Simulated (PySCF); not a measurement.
# CH2AlF2 (SMILES [CH2+][Al]([F])[F]) (charge +1): what the fields show

The calculation's input:

```
from pyscf import gto, dft

mol = gto.M(
    atom='mol.xyz',
    verbose=3,
    charge=1,
    max_memory=3720,
    basis='def2-tzvpd',
)

mf = dft.RKS(mol)
mf.xc = 'pbe0'
mf = mf.density_fit(auxbasis='def2-universal-jkfit')
mf.grids.level = 3
mf.max_cycle = 100
mf.conv_tol = 1e-09
mf.kernel()
if not mf.converged:
    mf = mf.newton().run(mf.mo_coeff, mf.mo_occ)

etot = mf.e_tot
print(f'total energy: {etot:.8f} hartree')
grad = mf.nuc_grad_method().kernel()
mf.analyze()
```

Run with:

```sh
OMP_NUM_THREADS=2 python calc.py
```

Geometry: B3LYP/6-31G*.

Method: Gaussian-basis quantum chemistry of an isolated molecule with PySCF, energy and nuclear gradient, functional PBE0 in PySCF 2.14.0.

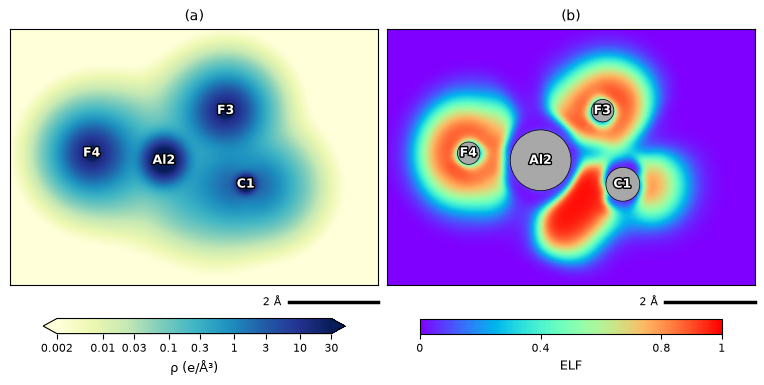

Figure 1. (a) electron density; (b) ELF on the plane of atoms C1, Al2 and F3. Grey discs cover the atomic cores in the ELF map.

### Describe what can be read from this map.

The section cuts through C, Al and F sites.
Al–F (1.61 Å): the density is about 1 e/Å³ at the midpoint; the ELF peaks at about 0.80 in the valence shell of F, 0.5 Å from its nucleus, and is about 0.35 at the midpoint.
C–Al (1.91 Å): ρ at the midpoint is about 0.71 e/Å³; the ELF peaks at about 0.95 in the valence shell of C, 0.7 Å from its nucleus, and is about 0.75 at the midpoint.
Al–F (1.77 Å): ρ at the midpoint is about 0.68 e/Å³; the ELF peaks at about 0.85 in the valence shell of F, 0.5 Å from its nucleus, and is about 0.30 at the midpoint.
The ELF also peaks beside F4 and F3, away from the bonds: lone-pair regions.

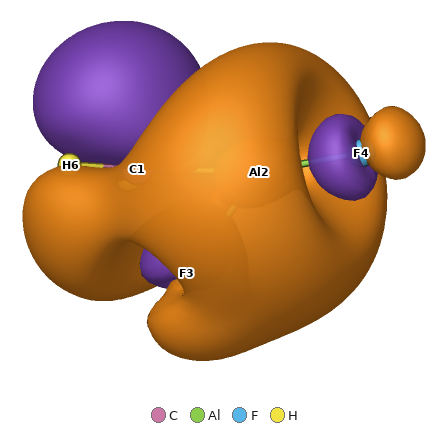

Figure 2. The LUMO at ±0.06 Å⁻³ᐟ² (orange and purple are the two phases), seen at a tilt.

### Where does this orbital lie, and at what energy?

It lies mainly on C1 (about 40 %), Al2 (about 35 %) and F3 (about 10 %). Its energy is −8.13 eV.

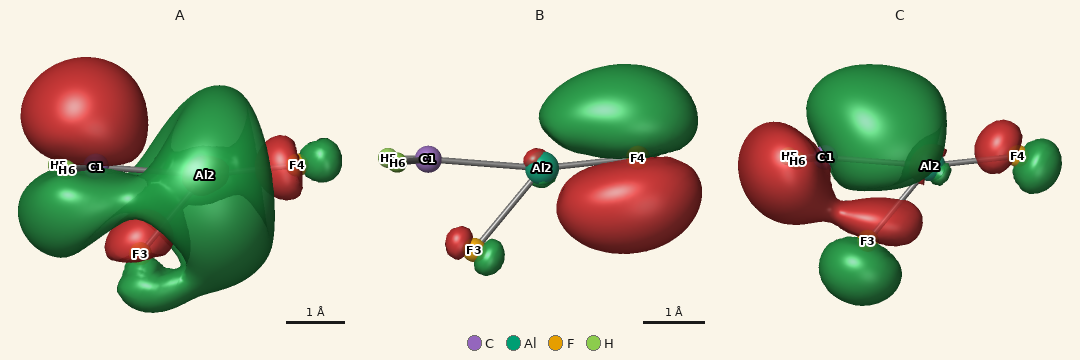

Figure 3. Three frontier orbitals at ±0.08 Å⁻³ᐟ² (green and red are the two phases), in no order.

### Order the three orbitals by energy and name them.

B is the HOMO−1 (−17.92 eV). By Hirshfeld shares it lies mainly on F4 (about 90 %); largely a lone pair of F4. C is the HOMO (−15.93 eV). It lies mainly on C1 (about 50 %), Al2 (about 20 %) and F3 (about 15 %). A is the LUMO (−8.13 eV). Its weight (Hirshfeld) is mainly on C1 (about 40 %), Al2 (about 35 %) and F3 (about 10 %).

### What is the HOMO–LUMO gap?

7.80 eV between the orbital energies.

Timing: the PySCF run behind this (6 atoms in its input) took 14 s of wall time on 2 threads of Arm Neoverse V2. The host was shared with other jobs.
